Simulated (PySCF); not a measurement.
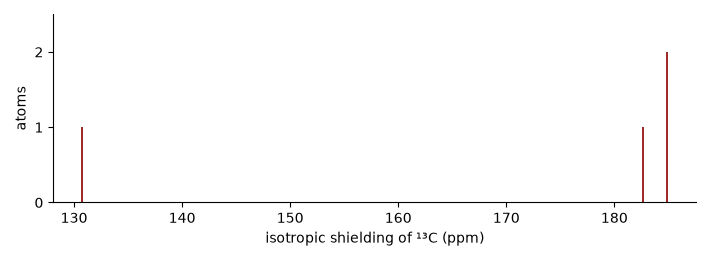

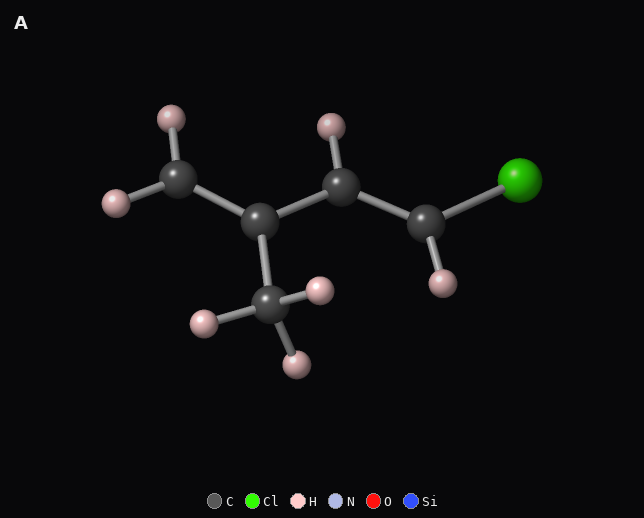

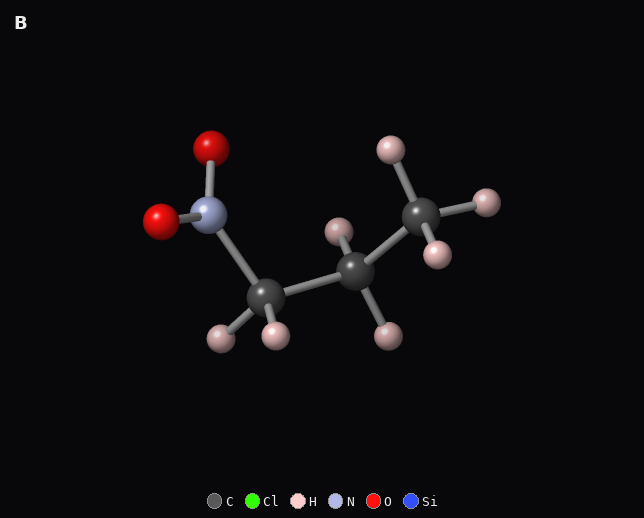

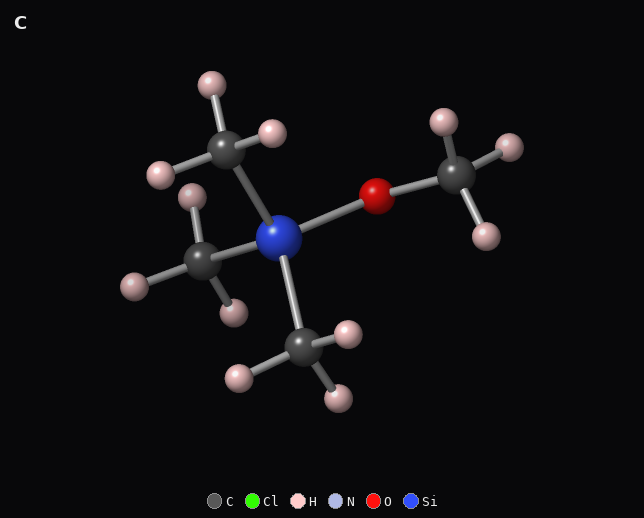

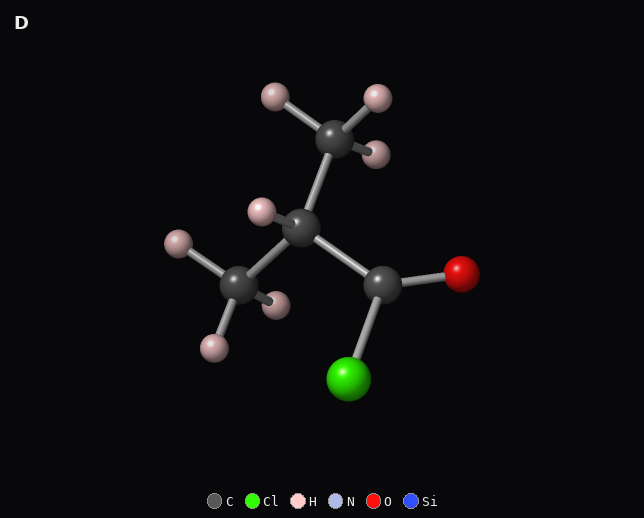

The sticks are computed shieldings of one of the molecules, for one fixed geometry (PBE0-D3(BJ)/def2-SVP) without averaging over rotations. Low shielding means a high chemical shift. Method: GIAO KT3/pcSseg-1 NMR shielding, non-relativistic, gas phase (PySCF 2.14.0).

Question: Which molecule gives this pattern?

Answer: C, `CO[Si](C)(C)C`. Its 4 C atoms give lines at 130.8, 182.7, 184.9 (2 atoms) ppm.

Run times: 4 timed runs behind this (KT3/pcSseg-1 NMR shielding; inputs of 13 to 18 atoms) took 17 to 30 s of wall time each, on one thread of Arm Neoverse V1 or Intel Xeon Platinum 8488C. The hosts were shared with other jobs.
